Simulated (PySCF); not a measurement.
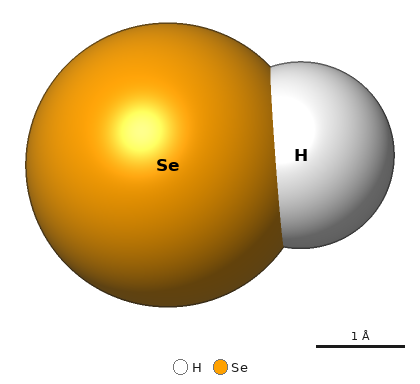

A diatomic species, drawn at its PBE/STO-3G (UKS) bond length. State: charge +1, triplet. Singly occupied orbitals: π↑↑. Program: PySCF 2.14.0; non-relativistic.

Give the equilibrium distance and the harmonic wavenumber with CCSD(T)/STO-3G (UHF); PBE/STO-3G (UKS).

The species is HSe⁺.

| level | r_e (Å) | ω_e (cm⁻¹) |
| --- | --- | --- |
| CCSD(T)/STO-3G (UHF) | 1.529 | 2430 |
| PBE/STO-3G (UKS) | 1.533 | 2395 |

The run warned: fragment energies failed.
